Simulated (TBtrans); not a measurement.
# Electron transmission: In chain with an S atom on top of one atom

The transmission of an In chain with an S atom on top of one atom, at zero bias (PBE in SIESTA and TBtrans, DZP basis). The grey steps count the channels that the perfect lead has open at each energy, the most that could pass. The atoms stand where they were built, without relaxation. Spin–orbit coupling is left out. Both spins are treated alike.

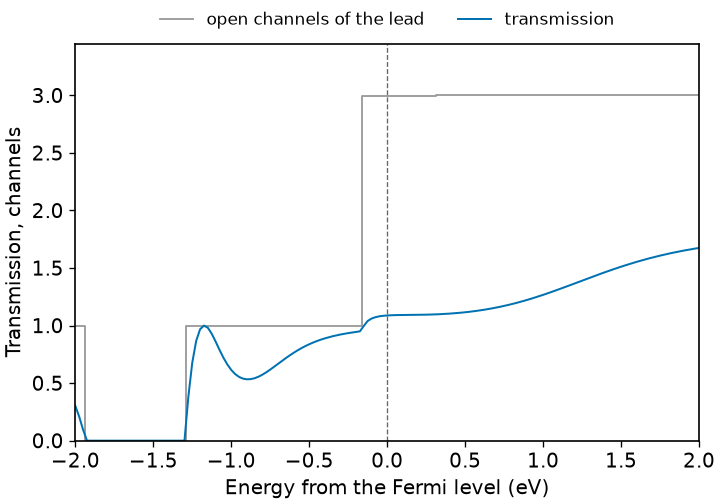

At the Fermi level the lead offers three channels for each spin, of which 1.09 get through. That makes a conductance of 1.09 G₀ (G₀ = 2e²/h). The leads are straight, evenly spaced chains, which a free chain of such atoms needn't be.

Unless a measurement is named, the values are calculated.

Run time: 1.4 s on 4 MPI ranks of Arm Neoverse V2, shared host (TBtrans, transmission, PBE, In11S, 12 atoms, k-mesh 1×1×2, basis DZP, transverse mesh 1×1). The earlier runs whose files it reads are not counted.
